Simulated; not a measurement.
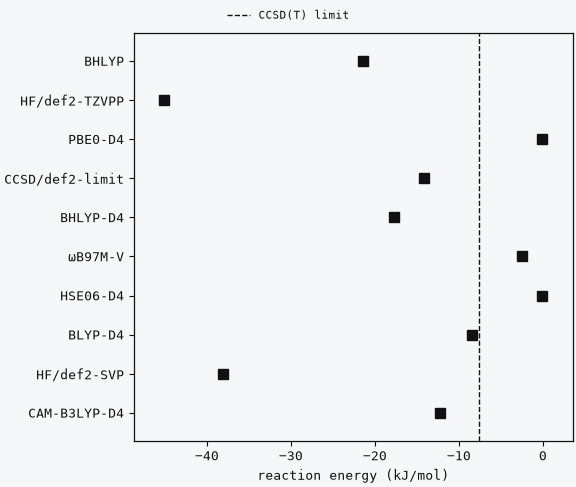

Electronic reaction energy of BSi₂H₆Cl (B[SiH2][SiH2]Cl) → BSi₂H₆Cl (B[SiH]([SiH3])Cl) (SMILES in brackets) at several levels (functionals in def2-TZVPP unless a basis is named), isolated molecules at PBE0-D4 triple-zeta geometries, minima by their frequencies, no zero-point or thermal terms. The line is frozen-core CCSD(T) at the basis limit (MP2 extrapolated from triple and quadruple zeta, plus CCSD(T) less MP2 in a smaller set). No dispersion term is added to BHLYP. The distance of HF/def2-SVP to the limit includes basis error.

What range do the values span, the line included?

From −45.1 kJ/mol (HF/def2-TZVPP) to −0.1 kJ/mol (PBE0-D4).

Give the values.

```tsv
level	kJ/mol	less CCSD(T) limit
BHLYP	−21.4	−13.7
HF/def2-TZVPP	−45.1	−37.4
PBE0-D4	−0.1	7.6
CCSD/def2-limit	−14.1	−6.5
BHLYP-D4	−17.7	−10.1
ωB97M-V	−2.5	5.2
HSE06-D4	−0.2	7.5
BLYP-D4	−8.5	−0.8
HF/def2-SVP	−38.1	−30.5
CAM-B3LYP-D4	−12.3	−4.6
CCSD(T) limit	−7.7	0.0
```

Caveats: one conformer of each flexible molecule.
